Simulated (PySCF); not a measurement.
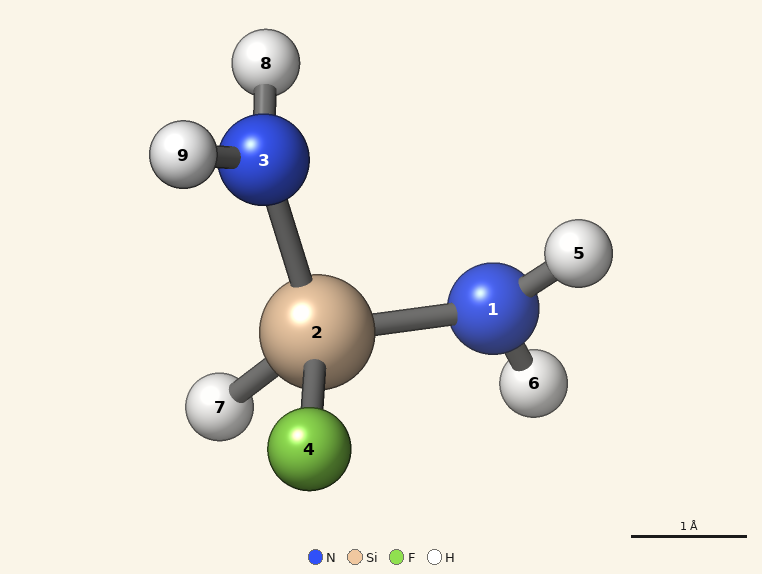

Numbered structure. The geometry was computed by an optimisation with PBE0-D3(BJ)/def2-SVP. No frequency run is at hand to confirm it as a minimum.

Which atoms are bonded, and how long are the bonds?

```csv
bond,length (Å),order
N1–Si2,1.705,single
N1–H5,1.013,single
N1–H6,1.013,single
Si2–N3,1.712,single
Si2–F4,1.632,single
Si2–H7,1.489,single
N3–H8,1.012,single
N3–H9,1.013,single
```

Timing: the PBE0-D3(BJ)/def2-SVP geometry optimisation behind this (9 atoms in its input) took 11 s (wall time) on one thread (processor not recorded).
